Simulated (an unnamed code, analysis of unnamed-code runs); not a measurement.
# Core levels around vanadium_Li in LiCl (Fm-3m)

Aim: core-level binding energies of the atoms next to vanadium_Li in LiCl (Fm-3m), against far atoms. Model: a cell of 64 host atoms with 1 Li taken out and 1 V put in, relaxed beforehand.

Main program and level: unnamed code; plane-wave PAW DFT, LDA+U; single point of a charged defect supercell with a full core hole on one atom.

### 1. Starting point

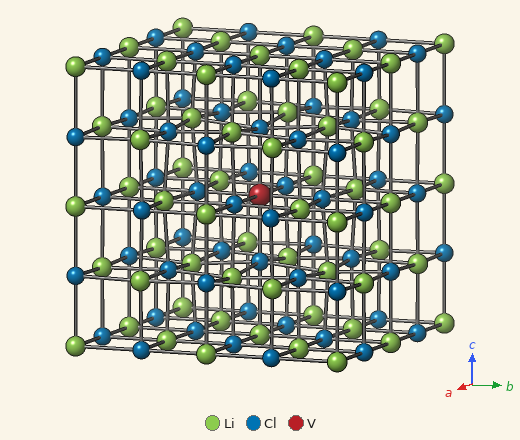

Start, viewed slightly off an axis; lithium green, chlorine blue, vanadium red. Some periodic images of atoms are drawn too.

The cell holds 64 atoms: 31 Li, 32 Cl and 1 V. Its edges and angles: a = 9.929 Å, b = 9.929 Å, c = 9.929 Å, α = 90.0°, β = 90.0°, γ = 90.0°. It derives from LiCl (space group Fm-3m). Nearest the centre at fractional (0.500, 0.500, 0.500): V57 at 0.01 Å, Cl46 at 2.36 Å, Cl53 at 2.36 Å, Cl31 at 2.36 Å, Cl63 at 2.36 Å, Cl61 at 2.37 Å, Cl62 at 2.37 Å, Li34 at 3.65 Å. The cell carries charge +2.

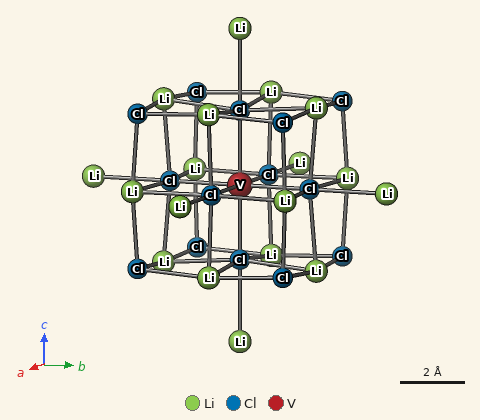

The atoms within 5 Å of the centre.

The cell's shortest repeat is 9.9 Å.

### 2. A core hole on one atom

The cell is charged (+2), so each hole is a run of its own, at one more unit of charge.

core.qp2_M2.Cl_a/input.yaml reads:

```yaml
crystal:
  lattice:
    - [9.92897872, 0.0, 0.0]
    - [0.0, 9.92897872, 0.0]
    - [0.0, 0.0, 9.92897872]
  atoms:
    - { symbol: Li, position: [4.698e-05, 0.00075635, 0.00062019] }
    - { symbol: Li, position: [0.00017303, 0.24827761, 0.2481041] }
    - { symbol: Li, position: [0.24762169, 0.00090572, 0.24809798] }
    - { symbol: Li, position: [0.24750331, 0.24821184, 0.00078304] }
    - { symbol: Cl, position: [0.00011944, 0.00081446, 0.25233921] }
    - { symbol: Cl, position: [0.00017008, 0.2525037, 0.00063395] }
    - { symbol: Cl, position: [0.25182205, 0.00085514, 0.00061596] }
    - { symbol: Cl, position: [0.25270715, 0.25337968, 0.25325028] }
    - { symbol: Li, position: [0.00011205, 0.00064927, 0.50057916] }
    - { symbol: Li, position: [-1.453e-05, 0.24804096, 0.75314942] }
    - { symbol: Li, position: [0.24741563, 0.00063796, 0.75314163] }
    - { symbol: Li, position: [0.23930838, 0.2399848, 0.50120171] }
    - { symbol: Cl, position: [-4.684e-05, 0.00066312, 0.74874921] }
    - { symbol: Cl, position: [2.79e-06, 0.2546532, 0.50060778] }
    - { symbol: Cl, position: [0.25396967, 0.00068293, 0.50060852] }
    - { symbol: Cl, position: [0.25237854, 0.25303709, 0.7485295] }
    - { symbol: Li, position: [5.51e-06, 0.5008055, 0.00051192] }
    - { symbol: Li, position: [3.297e-05, 0.75331089, 0.24789817] }
    - { symbol: Li, position: [0.23946025, 0.50130143, 0.23997144] }
    - { symbol: Li, position: [0.2474696, 0.75321396, 0.00052762] }
    - { symbol: Cl, position: [8.55e-05, 0.50075571, 0.25451735] }
    - { symbol: Cl_a, position: [-6.116e-05, 0.7488897, 0.00048162] }
    - { symbol: Cl, position: [0.2539672, 0.50066487, 0.00060173] }
    - { symbol: Cl, position: [0.25237304, 0.74870182, 0.2528608] }
    - { symbol: Li, position: [7.686e-05, 0.50070523, 0.50056243] }
    - { symbol: Li, position: [-0.00024836, 0.75316126, 0.75298866] }
    - { symbol: Li, position: [0.23958011, 0.50064098, 0.76099019] }
    - { symbol: Li, position: [0.23961606, 0.76098383, 0.5005096] }
    - { symbol: Cl, position: [-1.272e-05, 0.50064153, 0.74661843] }
    - { symbol: Cl, position: [-1.448e-05, 0.74675324, 0.50051723] }
    - { symbol: Cl, position: [0.26192588, 0.50085387, 0.50067138] }
    - { symbol: Cl, position: [0.25196165, 0.74833193, 0.74821524] }
    - { symbol: Li, position: [0.50005822, 0.00067334, 0.00058323] }
    - { symbol: Li, position: [0.5005406, 0.2401168, 0.23999125] }
    - { symbol: Li, position: [0.75260537, 0.00073544, 0.24794584] }
    - { symbol: Li, position: [0.75256995, 0.2481283, 0.00050758] }
    - { symbol: Cl, position: [0.50008368, 0.00073883, 0.25447489] }
    - { symbol: Cl, position: [0.50000568, 0.25461231, 0.00059988] }
    - { symbol: Cl, position: [0.74822489, 0.00062897, 0.00045304] }
    - { symbol: Cl, position: [0.74798122, 0.25306105, 0.25293899] }
    - { symbol: Li, position: [0.5000618, 0.00081787, 0.50053178] }
    - { symbol: Li, position: [0.49987998, 0.24014429, 0.76102502] }
    - { symbol: Li, position: [0.75241618, 0.00044041, 0.75296632] }
    - { symbol: Li, position: [0.76038009, 0.24024131, 0.50055881] }
    - { symbol: Cl, position: [0.5000045, 0.00061786, 0.74661209] }
    - { symbol: Cl, position: [0.50022208, 0.26255392, 0.50069195] }
    - { symbol: Cl, position: [0.74607357, 0.00064933, 0.50049981] }
    - { symbol: Cl, position: [0.74760869, 0.25270351, 0.74815809] }
    - { symbol: Li, position: [0.50001706, 0.50064008, 0.00059183] }
    - { symbol: Li, position: [0.50005176, 0.76107617, 0.24008482] }
    - { symbol: Li, position: [0.76051283, 0.5007266, 0.24012038] }
    - { symbol: Li, position: [0.75243592, 0.75314867, 0.0002588] }
    - { symbol: Cl, position: [0.50013366, 0.50076044, 0.26244419] }
    - { symbol: Cl, position: [0.50001808, 0.74675161, 0.00049835] }
    - { symbol: Cl, position: [0.74606535, 0.5007052, 0.00051117] }
    - { symbol: Cl, position: [0.74764936, 0.74831527, 0.25251184] }
    - { symbol: V, position: [0.50000374, 0.50059628, 0.50055063], spin: 2.0 }
    - { symbol: Li, position: [0.49937145, 0.76119484, 0.76110827] }
    - { symbol: Li, position: [0.76063415, 0.50006616, 0.7611158] }
    - { symbol: Li, position: [0.76061263, 0.76129466, 0.49981265] }
    - { symbol: Cl, position: [0.4998994, 0.50059034, 0.73862076] }
    - { symbol: Cl, position: [0.49987213, 0.73869602, 0.50039661] }
    - { symbol: Cl, position: [0.73808769, 0.50053491, 0.50041601] }
    - { symbol: Cl, position: [0.7473174, 0.74798932, 0.74784922] }
total_charge: 3
basis:
  ecutwfc: 420
  xc_grid: 2
hamiltonian:
  xc: lda
  hubbard: { sites: [{ species: V, l: d, u_eff: 4.0 }] }
  pseudopotentials: { kind: paw, core_hole: { Cl_a: "2p" } }
kpoints:
  mp_grid: { grid: [1, 1, 1] }
magnetization:
  spin_polarized: true
  initial_magnetization: 2
  spin_locking: { lock_magnetization: hard }
scf:
  occupations: { method: fermi_dirac, width: 0.01 }
  max_iter: 80
output: {}
```

Command:

```bash
$ dft run input.yaml --threads 4 --pin off --max-ram 7536MiB --backend cpu --events-out ev --progress --plain --runs-dir out
```

Numbers of over 12 decimals in the logs are rounded to 6 here.

The log of the run:

```text
[... repeated set-up lines and file paths are left out, and long positions are rounded to six places ...]
Li: projections on atomic orbitals take those of the free atom 1s2 2s1, of charge +0.00 (hamiltonian.pseudopotentials.projection_atoms); the dataset's partial waves leave at most 8.9e-11 of an orbital's norm unspanned inside its sphere
Cl: projections on atomic orbitals take those of the free atom [Ne] 3s2 3p5, of charge +0.00 (hamiltonian.pseudopotentials.projection_atoms); the dataset's partial waves leave at most 2.1e-7 of an orbital's norm unspanned inside its sphere
Cl_a: projections on atomic orbitals take those of the free atom [He 2s2 2p5] 3s2 3p6, of charge +0.00 (hamiltonian.pseudopotentials.projection_atoms); the dataset's partial waves leave at most 2.4e-7 of an orbital's norm unspanned inside its sphere
V: projections on atomic orbitals take those of the free atom [Ne] 3s2 3p6 3d3 4s2, of charge +0.00 (hamiltonian.pseudopotentials.projection_atoms); the dataset's partial waves leave at most 5.8e-7 of an orbital's norm unspanned inside its sphere
Engine: dft, aarch64-unknown-linux-gnu
Pseudopotentials: kind: paw
Pseudopotential: Li, paw, valence charge 3, recommended cutoff 420 eV (normal), Li.paw
Pseudopotential: Cl, paw, valence charge 7, recommended cutoff 420 eV (normal), Cl.paw
Pseudopotential: Cl_a, paw, valence charge 8, recommended cutoff 420 eV (normal), Cl.paw, 2p core hole on 1 atom (core spin parallel to the valence's): core energy change +299.791348 eV an atom, in the total energy; [...]
Pseudopotential: V, paw, valence charge 13, recommended cutoff 420 eV (normal), V.paw
Several datasets of one element share the cell: Cl, Cl_a
Functional definition: SPW92
  exchange = slater_x
  correlation = pw_c
Crystal: 64 atoms, lattice volume = 978.845 Å³
Basis set: ecut = 420 eV, 19213 PW (Γ), exchange–correlation on 144×144×144 points (8 copies of the dense FFT grid, shifted against one another)
Bands: 229, of which v1, the nominal top of the filled ones, is band 164 counted from 1 (163 counted from 0)
Symmetry: 1 space group operations
Space group: P1 (ITA 1), of the structure as read, at distance tolerance 9.9e-5 Å
Magnetic group: BNS 1.1 (UNI 1), of the structure as read, at distance tolerance 9.9e-5 Å
k-points: 1
Non-local potential: Li, projectors of the file, l = 0: 3, l = 1: 2, l = 2: 1
Non-local potential: Cl, projectors of the file, l = 0: 2, l = 1: 2, l = 2: 2
Non-local potential: Cl_a, projectors of the file, l = 0: 2, l = 1: 2, l = 2: 2
Non-local potential: V, projectors of the file, l = 0: 3, l = 1: 2, l = 2: 3, l = 3: 1
PAW form: soft (Blöchl's): semilocal exchange-correlation on the pseudo side does not see the compensation charge
PAW frozen core: Cl, regenerated for the run's functional, and the local potential with it (the file was generated under x = pbe(κ = 0.804, μ = 0.219515), c = pbe(β = 0.066725))
PAW frozen core: Cl_a, regenerated for the run's functional, and the local potential with it (the file was generated under x = pbe(κ = 0.804, μ = 0.219515), c = pbe(β = 0.066725))
PAW frozen core: V, regenerated for the run's functional, and the local potential with it (the file was generated under x = pbe(κ = 0.804, μ = 0.219515), c = pbe(β = 0.066725))
PAW one-centre angular grid: Li, 110 points (default); XC on 64 Gauss nodes
PAW one-centre angular grid: Cl, 110 points (default); XC on 64 Gauss nodes
PAW one-centre angular grid: Cl_a, 110 points (default); XC on its mesh's 2551 points in the sphere
PAW one-centre angular grid: V, 590 points (default); XC on 64 Gauss nodes
Initial density: superposition of atomic densities (chi_scale 0.1, normalization cell, long waves kept (reshape's long-wave potential 0.14 eV rms))
Starting moments: Σ|m| = 2 μB on 1 of 64 sites
Initial wavefunctions: pseudopotential atomic-orbital guess
Functional: x = slater, c = lda
SCF iter   1: F=—  HF=-42476.466042 eV  |F-HF|=—  |Δ(HF+E_count)|=         —  Δρ=8.84e-2 (↑6.40e-2 ↓8.84e-2)  dr2=3.99e2  dr2_m=1.43e0  M=2.000 μB ∫|m|=2.050 μB  β_m=0.30  ethr=3.10e-3  ⟨swp⟩=6.0  Hψ=1890  notcnv=0  defer=89
preconditioner: auto → Kerker (q_TF=auto, 2.274 Å⁻¹)  [metal: Δε(μ)=0.001 eV  Ē_g=12.912 eV  σ=0.010 eV  W_gap=0.02  n_scr=178 (ndim 8)  ℏωp=19.1 eV  f_vac=0.000  D(μ)=111.30/eV (n_scr^D=1550)]
spin=Collinear: Kerker preconditioning applied to the charge; magnetization (m = ρ↑ − ρ↓) channel mixes plain (no charge-response kernel on spin).
SCF iter   2: F=—  HF=-42458.634010 eV  |F-HF|=—  |Δ(HF+E_count)|=    1.78e1  Δρ=2.93e-2 (↑2.93e-2 ↓2.31e-2)  dr2=2.48e1  dr2_m=2.58e-1  M=2.000 μB ∫|m|=2.215 μB  β_m=0.27  ethr=3.10e-3  ⟨swp⟩=4.0  Hψ=1155  notcnv=0  defer=114
SCF iter   3: F=—  HF=-42454.744903 eV  |F-HF|=—  |Δ(HF+E_count)|=    3.89e0  Δρ=1.76e-2 (↑1.76e-2 ↓1.66e-2)  dr2=1.12e1  dr2_m=1.47e-1  M=2.000 μB ∫|m|=2.285 μB  β_m=0.63  ethr=3.10e-3  ⟨swp⟩=3.0  Hψ=877  notcnv=0  defer=114
SCF iter   4: F=—  HF=-42453.060324 eV  |F-HF|=—  |Δ(HF+E_count)|=    1.68e0  Δρ=5.34e-3 (↑5.34e-3 ↓3.32e-3)  dr2=6.04e-1  dr2_m=5.58e-2  M=2.000 μB ∫|m|=2.495 μB  β_m=0.76  ethr=3.10e-3  ⟨swp⟩=3.5  Hψ=886  notcnv=0  defer=117
SCF iter   5: F=—  HF=-42453.042670 eV  |F-HF|=—  |Δ(HF+E_count)|=   1.77e-2  Δρ=1.15e-3 (↑1.15e-3 ↓9.88e-4)  dr2=3.74e-2  dr2_m=3.03e-3  M=2.000 μB ∫|m|=2.461 μB  β_m=0.78  ethr=1.84e-4  ⟨swp⟩=3.5  Hψ=879  notcnv=0  defer=117
SCF iter   6: F=—  HF=-42453.041537 eV  |F-HF|=—  |Δ(HF+E_count)|=   1.13e-3  Δρ=7.80e-4 (↑5.85e-4 ↓7.80e-4)  dr2=2.04e-2  dr2_m=9.57e-4  M=2.000 μB ∫|m|=2.455 μB  β_m=0.89  ethr=1.14e-5  ⟨swp⟩=3.5  Hψ=883  notcnv=0  defer=117
SCF iter   7: F=—  HF=-42453.042541 eV  |F-HF|=—  |Δ(HF+E_count)|=   1.00e-3  Δρ=4.11e-4 (↑2.54e-4 ↓4.11e-4)  dr2=6.80e-3  dr2_m=1.64e-4  M=2.000 μB ∫|m|=2.445 μB  β_m=0.83  ethr=6.21e-6  ⟨swp⟩=3.0  Hψ=659  notcnv=0  defer=117
SCF iter   8: F=—  HF=-42453.042131 eV  |F-HF|=—  |Δ(HF+E_count)|=   4.10e-4  Δρ=2.78e-4 (↑1.53e-4 ↓2.78e-4)  dr2=2.79e-3  dr2_m=1.03e-4  M=2.000 μB ∫|m|=2.440 μB  β_m=0.91  ethr=2.07e-6  ⟨swp⟩=2.0  Hψ=443  notcnv=0  defer=117
SCF iter   9: F=—  HF=-42453.042213 eV  |F-HF|=—  |Δ(HF+E_count)|=   8.15e-5  Δρ=9.69e-5 (↑9.69e-5 ↓3.61e-5)  dr2=7.84e-5  dr2_m=2.74e-5  M=2.000 μB ∫|m|=2.428 μB  β_m=0.96  ethr=8.51e-7  ⟨swp⟩=2.5  Hψ=678  notcnv=0  defer=117
SCF iter  10: F=—  HF=-42453.043424 eV  |F-HF|=—  |Δ(HF+E_count)|=   1.21e-3  Δρ=9.25e-5 (↑9.25e-5 ↓2.89e-5)  dr2=1.11e-4  dr2_m=1.62e-5  M=2.000 μB ∫|m|=2.426 μB  β_m=0.96  ethr=2.39e-8  ⟨swp⟩=2.5  Hψ=731  notcnv=0  defer=117
[...]
SCF iter  37: F=—  HF=-42453.049001 eV  |F-HF|=—  |Δ(HF+E_count)|=   8.72e-6  Δρ=2.21e-5 (↑2.21e-5 ↓1.19e-6)  dr2=1.64e-6  dr2_m=1.10e-6  M=2.000 μB ∫|m|=2.418 μB  β_m=0.63  ethr=6.01e-10  ⟨swp⟩=3.0  Hψ=892  notcnv=0  defer=117
SCF iter  38: F=—  HF=-42453.049019 eV  |F-HF|=—  |Δ(HF+E_count)|=   1.79e-5  Δρ=9.44e-6 (↑9.44e-6 ↓1.13e-6)  dr2=2.90e-7  dr2_m=2.01e-7  M=2.000 μB ∫|m|=2.418 μB  β_m=0.52  ethr=5.01e-10  ⟨swp⟩=3.0  Hψ=834  notcnv=0  defer=117
iter 39 did not close the SCF: its close was put off for a magnetic moment that had not settled (scf_convergence_deferred on its scf_iter line)
SCF iter  39: F=-42453.049024 eV  HF=-42453.049024 eV  |F-HF|=4.53e-8  |Δ(HF+E_count)|=   4.98e-6  Δρ=2.19e-6 (↑2.19e-6 ↓3.33e-7)  dr2=1.67e-8  dr2_m=1.13e-8  M=2.000 μB ∫|m|=2.418 μB  β_m=0.67  ethr=3.05e-11  ⟨swp⟩=1.0  Hψ=1373  notcnv=0
SCF iter  40: F=-42453.049025 eV  HF=-42453.049025 eV  |F-HF|=1.47e-9  |Δ(HF+E_count)|=   2.97e-7  Δρ=3.73e-7 (↑3.73e-7 ↓7.71e-8)  dr2=5.58e-10  dr2_m=3.54e-10  M=2.000 μB ∫|m|=2.418 μB  ethr=5.08e-12  ⟨swp⟩=1.0  Hψ=1459  notcnv=0
SCF 1 converged in 40 iterations: F = -42453.049025 eV  dr2 = 5.58e-10
  greatest PAW one-centre occupation: 1.000 electrons in one spin orbital (limit 2), on the Li atom at site 18 (counted from 0), in its partial waves of l = 0
Initial density: read from a saved state, or passed on in memory by an earlier SCF of this step, an earlier step, the calling program or the single point that the run made first
Starting moments: Σ|m| = 2 μB on 1 of 64 sites; this step starts from the density that it was given
iter 1 solved again at ethr=3.70e-12 eV; its pass at ethr=3.05e-7 eV (dr2=1.21e-8 eV) is discarded
SCF iter   1: F=—  HF=-42453.049025 eV  |F-HF|=—  |Δ(HF+E_count)|=         —  Δρ=3.73e-7 (↑3.73e-7 ↓7.76e-8)  dr2=5.58e-10  dr2_m=3.54e-10  M=2.000 μB ∫|m|=2.418 μB  ethr=3.70e-12  ⟨swp⟩=1.0  Hψ=6667  notcnv=0
SCF iter   2: F=—  HF=-42453.049026 eV  |F-HF|=—  |Δ(HF+E_count)|=   1.31e-6  Δρ=1.43e-5 (↑1.43e-5 ↓7.51e-6)  dr2=7.64e-6  dr2_m=1.53e-7  M=2.000 μB ∫|m|=2.418 μB  ethr=3.05e-7  ⟨swp⟩=1.0  Hψ=1214  notcnv=0
SCF iter   3: F=—  HF=-42453.049024 eV  |F-HF|=—  |Δ(HF+E_count)|=   1.54e-6  Δρ=2.18e-6 (↑1.46e-6 ↓2.18e-6)  dr2=1.43e-7  dr2_m=7.93e-9  M=2.000 μB ∫|m|=2.418 μB  ethr=2.88e-9  ⟨swp⟩=1.0  Hψ=1030  notcnv=0
SCF iter   4: F=-42453.049025 eV  HF=-42453.049025 eV  |F-HF|=1.24e-9  |Δ(HF+E_count)|=   2.39e-7  Δρ=1.43e-7 (↑1.43e-7 ↓1.22e-7)  dr2=1.44e-9  dr2_m=1.07e-11  M=2.000 μB ∫|m|=2.418 μB  ethr=3.05e-11  ⟨swp⟩=1.0  Hψ=924  notcnv=0
an SCF along what the orbitals of the run's state read of its open shells (or to have them read: on a GPU, or by another smearing), with the run's symmetry operations kept, reached no lower state that the run goes on to. This is no proof of a minimum
SCF converged after 40 iterations
Stability checked in part: among states of this total moment the steps that led to this state did not find it unstable. No probe was made; neither looks for a lower state of another moment (fixed_total_moment; see scf.lower_state_search)
Magnetization: 2.0000 μB (165.0000 up, 163.0000 down)
Absolute magnetization: 2.4142 μB (∫|ρ↑−ρ↓|, with the PAW one-centre terms)
Spin contamination: 0.0281 ħ² per cell (⟨S²⟩ above its minimum at these occupations)
Per-site moments (μB) at R_I (Å): [(-0.000585273, 1.030967), (-1.018040974115491e-5, 1.013684), (-1.6719309298765333e-6, 1.013759), [... 61 left out ...]
Free energy (F): -42453.049025 eV
Harris-Foulkes:  -42453.049025 eV  (|F-HF|=1.47e-9)
Internal energy: -42453.049025 eV  (E = F + TS)
E sigma→0 (E₀):  -42453.049025 eV
Fermi energy:    3.783014 (↑ 3.780997, ↓ 4.380687) eV
--- Per-component energies (eV) ---
  E_band       = -3272.058396
  E_kinetic    = 6231.302988
  E_local      = -11841.131624  (includes V_loc(G=0)·N_el)
  E_nonlocal   = -91.762256
  E_hartree    = 3720.921871
  E_xc         = -3868.801358
  E_vxc        = -4511.405882  (∫ρ·V_xc dr)
  E_hubbard    = 2.180551  (on-site DFT+U / exact-exchange correction)
  E_vhub       = -2.425731  (the Hubbard potential's part of the band-sum identity)
  E_paw        = -21599.469529  (= ΣΔE_a)
  E_vpaw       = -498.483420  (= ΣTr[D̂ρ^β])
  E_aug_tail   = 0.003941  (compensation charges beyond the density's cutoff)
  E_ewald      = -15312.336351
  E_core_change = 306.042742  (= ΣΔE_core)
  E_smearing   = -0.000000  (= −TS)
  E_closure    = -0.000000  (closes the sum)
  E_deformation_potential = 38.277210  (in the stress; not in F)
  Σ components = -42453.049025   (vs F -42453.049025, Δ=0.00e0)
Occupation matrices written to <dir>
```

Run time: 79 s. Hardware: 4 threads of Arm Neoverse V2, shared host; peak memory 1.6 GiB.

### 3. The other atoms

The same input with the label on another atom. Differences of total energies between atoms of one element are shifts of the binding energy; the hole's own image term cancels, but its interaction with the images of the charged defect depends on where it sits, and is left in.

```
atom  shell  distance (Å)  shift from the farthest atom (eV)  time
Cl46     2p          2.36                              +0.66  57 s
 Cl8     2p          4.25                              +0.01  73 s
 Cl7     2p          7.43                              -0.00  73 s
Cl22     2p          7.44                              +0.00  79 s
```

### 4. Results

```json
{"shift of Cl 2p on Cl46, 2.4 Å from the centre": "+0.66 eV", "shift of Cl 2p on Cl8, 4.2 Å from the centre": "+0.01 eV", "shift of Cl 2p on Cl7, 7.4 Å from the centre": "-0.00 eV"}
```

What this shows: The largest shift is +0.66 eV, on Cl46: a higher binding energy, as for an atom that has lost valence charge or screens less. Total-energy differences hold the final-state screening. The far atom is only some ångströms off, so it stands for the bulk roughly; holes see their images. Keep in mind: sampling at the zone centre alone can move energies of charged and open-shell states by tenths of an eV or more in cells of this size; the impurity's levels and spin depend on the U chosen (V d 4.0 eV).

[Logs are printed without paths, hosts, clocks, repeated set-up lines and the standing remarks that a program may print on its own settings, such as how far it seeks lower states.]

[Hosts, paths, dates, database ids (printed as entryN), source tags and the programs' standing remarks are cut or masked in the printed files.]

[For some hosts the program warned that the k-mesh of the response run may be too coarse for force constants and the static dielectric constant; such warnings are not shown here.]
